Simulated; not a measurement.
# Fe(100) + 1 ML F (top) / vacuum / Fe(100): current against voltage, part 3 of 3

Wanted: I(V), the biased transmission and the potential profile of Fe(100) + 1 ML F (top) / vacuum / Fe(100).

unnamed code; plane-wave DFT, PBE, PAW files, collinear spin; relaxation of a short slab with its outermost layers held (the session's first sound run).

So far. Step 2 (Relaxing the junction's middle): The largest force component on a free atom ends at 0.0089 eV/Å, under the tolerance of 0.03, after 6 steps.

**3. Current against voltage (continued)**

Level of this step: plane-wave DFT, PBE, PAW files, collinear spin; density and current solved under bias between two reservoirs (Landauer), middle relaxed in a short slab, bulk layers laid on.

Table of open channels of the leads at 0 V, zone mean by energy, zero at the Fermi level:

```tsv
energy (eV)	channels left up	channels_left down	channels right up	channels_right down
-0.288	2.17	1.32	2.17	1.28
-0.252	2.32	1.07	2.30	1.07
-0.216	2.17	1.03	2.17	1.01
-0.180	2.19	1.01	2.11	1.01
-0.144	2.13	1.03	2.13	1.03
-0.108	2.01	0.990	2.01	0.949
-0.072	1.99	0.949	1.99	0.949
-0.036	2.01	0.949	2.01	0.949
0.000	1.97	0.990	1.97	0.990
0.036	2.01	0.949	1.85	0.949
0.072	1.79	0.949	1.77	0.898
0.108	1.59	0.806	1.59	0.806
0.144	1.34	0.806	1.34	0.765
0.180	1.26	0.806	1.26	0.806
0.216	1.20	0.847	1.20	0.847
0.252	1.20	0.867	1.20	0.847
0.288	1.10	0.888	1.06	0.888
```

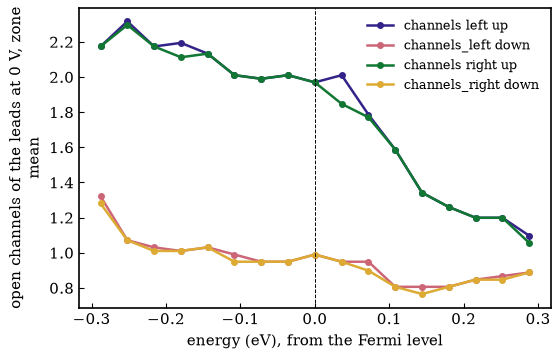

Open channels of the leads at 0 V, zone mean, plotted against energy.

Hartree potential energy less that at 0 V, planar mean against z:

```tsv
z (Å)	0.5 V (eV)	-0.5 V (eV)	1 V (eV)	-1 V (eV)
0	-0.00751	0.00798	-0.0145	0.0164
5	0.223	-0.223	0.446	-0.445
10	0.242	-0.243	0.485	-0.485
15	0.242	-0.242	0.484	-0.485
20	0.242	-0.242	0.482	-0.485
25	0.242	-0.242	0.482	-0.485
30	0.193	-0.194	0.383	-0.389
35	-0.258	0.258	-0.515	0.515
40	-0.257	0.257	-0.514	0.514
45	-0.257	0.257	-0.514	0.513
50	-0.257	0.258	-0.515	0.515
55	-0.260	0.260	-0.520	0.520
60	-0.0782	0.0786	-0.155	0.157
```

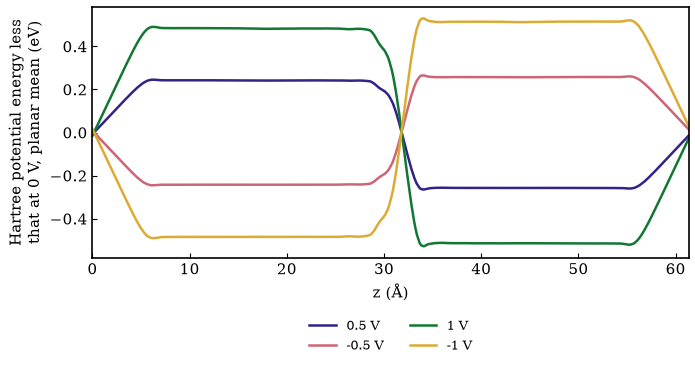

Hartree potential energy less that at 0 V, planar mean against z.

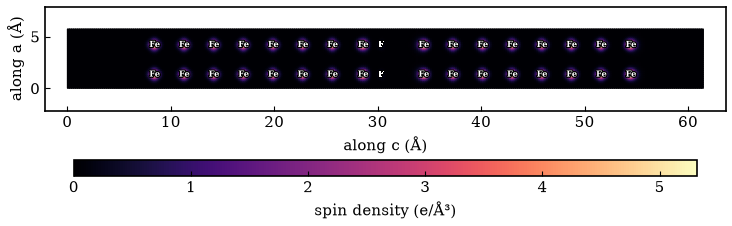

Spin density in the ca plane at fractional y = 0.000, with atoms of Fe and F within 0.2 Å of it. The map starts off the cell's origin, so that atoms lie inside it.

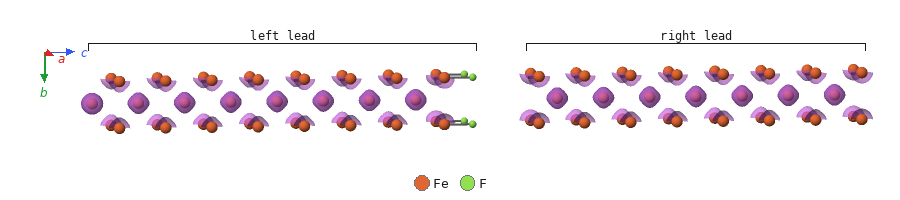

Surface of spin density = 0.64 e/Å³, which holds about 70 % of the integral of its size.

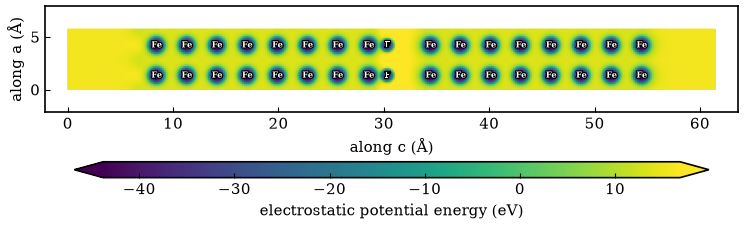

Electrostatic potential energy in the ca plane at fractional y = 0.000, with atoms of Fe and F within 0.2 Å of it. With pseudopotentials it is smooth inside the atoms' cores, unlike the true potential. The map starts off the cell's origin, so that atoms lie inside it.

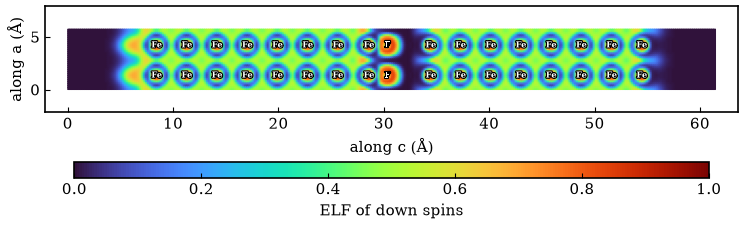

ELF of down spins in the ca plane at fractional y = 0.000, with atoms of Fe and F within 0.2 Å of it. It is the smooth field of the valence electrons, not physical close to the nuclei. The map starts off the cell's origin, so that atoms lie inside it.

The biased cycles converged, and the potential of a lead differs from one period to the next by at most 46 meV, within some hundredths of an eV as wanted.

By hand: at 1 V the transmission averages 0.00627 per spin between −V/2 and V/2, so I ≈ G0 T V = 7.748×10⁻⁵ S × 0.00627 × 1 V = 4.9e-7 A, against 4.8e-7 A from the program's sum.

**4. Slope of the curve**

This step: plane-wave DFT, PBE, PAW files, collinear spin; density and current solved under bias between two reservoirs (Landauer), differences of the sweep.

dI/dV by differences against bias:

```tsv
bias (V)	dI/dV by differences (G0 a cell)
-0.750	0.00191
-0.250	0.00221
0.250	0.00394
0.750	0.00835
```

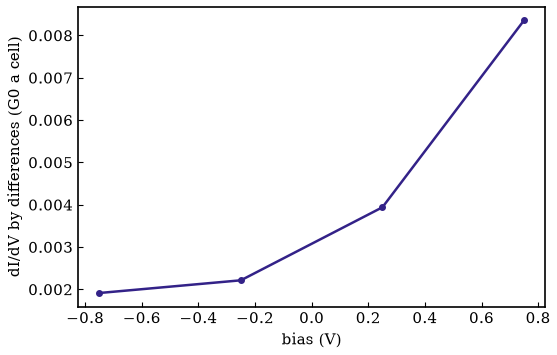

dI/dV by differences against bias.

Rectification, by row:

```tsv
|V| (V)	I(+V) / |I(-V)|
0.5	1.78
1	2.979
```

**5. Summary of results**

```yaml
conductance_at_0_v: 2.5e12 S/m²
current_density_at_minus_1_v: -1.95e12 A/m²
current_density_at_minus_0p5_v: -1.04e12 A/m²
current_density_at_0p5_v: 1.86e12 A/m²
current_density_at_1_v: 5.80e12 A/m²
voltage_drop_at_1_v: 0.997 V
```

In words: The junction passes 5.8e12 A/m² at 1 V and has a conductance of 2.5e12 S/m² at 0 V. With 0.0026 G0 per surface cell the junction is in the tunnelling regime. 99.7 % of the bias falls between the cuts in the two leads at 1 V, the rest at the reservoirs. From 0.5 to 1 V in size, I/V changes by a factor of 1.6 on the positive branch (superlinear) and 0.93 on the negative one (near linear). The conductance at 0 V is 0.67 times I/V at 0.5 V: the 0 V transmission averaged over ±0.25 eV is 0.0027; the step from there to 0.0039 is the change of the transmission under bias. At ±1 V the current is 3.0 times larger when the lower lead has the higher Fermi level, and the half mesh gives the same sense (3.1). On every other k-point the current differs by up to 3.7 % (at -1 V), a sign, though no proof, that the mesh serves. After relaxation the F layer stands 1.8 Å over the lower face and 4.1 Å under the upper one. A full monolayer in a 1×1 cell is an idealisation; many of these adsorbates order at lower coverage. One magnetic start was tried, and the two spins conduct in parallel without mixing.

Wall times in the study that this comes from, which may hold more runs than are used here (PBE, spin-polarised, cutoff 420 eV), all on 8 threads of Arm Neoverse V1, shared host:

| run | formula | atoms | k-mesh | wall time |
| --- | --- | --- | --- | --- |
| relaxation of atoms | Fe8F | 9 | 9×9×1 | 70 s |
| SCF and current under bias | Fe31F | 32 | 7×7×1 | 48 min |

[Logs are printed without paths, hosts, clocks, repeated set-up lines and the standing remarks that a program may print on its own settings, such as how far it seeks lower states.]

[Hosts, paths, dates, database ids (printed as entryN), source tags and the programs' standing remarks are cut or masked in the printed files.]
